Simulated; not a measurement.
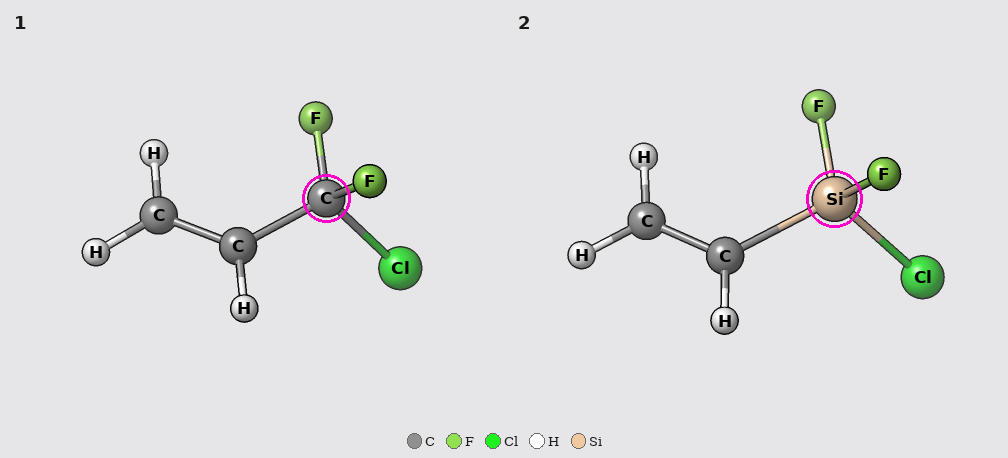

2 molecules with one skeleton, seen from the same side and at one scale; the atom that differs is circled. Charge 0, singlet. Computed geometries: PBE0-D4/def2-TZVP optimisations, one conformation each. Properties computed with an electronic-structure code.

One atom differs, called X below: C in panel 1, Si in panel 2. Their formulas are C3H3ClF2 (`C=CC(F)(F)Cl`), C2H3ClF2Si (`C=C[Si](F)(F)Cl`).

**In which is the length of X–C larger (PBE0-D4/def2-TZVP)?**

In panel 2 (X = Si).

**In which is the length of X–Cl larger (PBE0-D4/def2-TZVP)?**

In panel 2 (X = Si).

Give the values. With PBE0-D4/def2-TZVP: length of X–C (Å), length of X–Cl (Å), mean length of X–F (Å), mean angle C–X–F (°). With PBE0-D4/def2-TZVPP: HOMO energy (Kohn–Sham orbital) (eV), HOMO–LUMO gap (eV). With PBE-D4/def2-TZVPP: dipole moment (D).

```
                            quantity  1 (C)  2 (Si)   2 − 1
                   length of X–C (Å)  1.489   1.828  +0.339
                  length of X–Cl (Å)  1.785   2.027  +0.242
              mean length of X–F (Å)  1.341   1.581  +0.240
                mean angle C–X–F (°)  111.7   110.7    −1.0
HOMO energy (Kohn–Sham orbital) (eV)  −8.52   −8.78   −0.26
                  HOMO–LUMO gap (eV)   7.56    7.58   +0.02
                   dipole moment (D)   2.07    2.31   +0.24
```

Wall time of the runs with 9 atoms in the input: PBE-D4/def2-TZVPP single point (2 runs), 2.3 to 2.5 s each; PBE0-D4/def2-TZVPP single point (2 runs), 3.3 s each; PBE0-D4/def2-TZVP relaxation (2 runs), 27 to 34 s each. They ran on 4 threads of Arm Neoverse V1 (where recorded). This isn't a like-for-like benchmark. Some hosts were shared with other jobs. The program was a development build.
